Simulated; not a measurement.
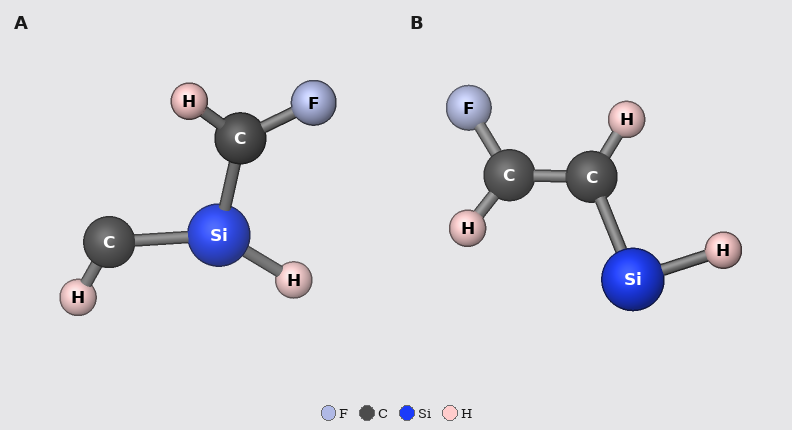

2 stationary structures of one formula. Geometries: PBE0-D4/def2-TZVP. Electronic energies: RHF-CCSD(T) (frozen core)/def2-TZVPP, without zero-point energy. No frequency run is at hand to confirm each as a minimum. Each is one conformer, not always the lowest.

> Which structure is the most stable?

B is lowest (Cs); A lies 3.196 eV above it (Cs).

Give E(B) − E(A) in eV at these levels too: PBE0-D4/def2-TZVPP; PBE0-D4/def2-TZVP; B3LYP-D4/def2-TZVPP; r2SCAN-D4/def2-TZVPP; ωB97M-V/def2-TZVPP; PBE-D4/def2-TZVPP; RHF-CCSD(T) (frozen core)/def2-TZVPP.

| level | E(B) − E(A) (eV) |
| --- | --- |
| PBE0-D4/def2-TZVPP | −3.256 |
| PBE0-D4/def2-TZVP | −3.259 |
| B3LYP-D4/def2-TZVPP | −3.154 |
| r2SCAN-D4/def2-TZVPP | −3.007 |
| ωB97M-V/def2-TZVPP | −3.398 |
| PBE-D4/def2-TZVPP | −2.989 |
| RHF-CCSD(T) (frozen core)/def2-TZVPP | −3.196 |

Run times: 14 timed runs behind this (inputs of 7 atoms) needed 1.6 to 46 s of wall time each (median 4 s), on 2 threads of Arm Neoverse V2. The hosts were shared, and the program was a development build.
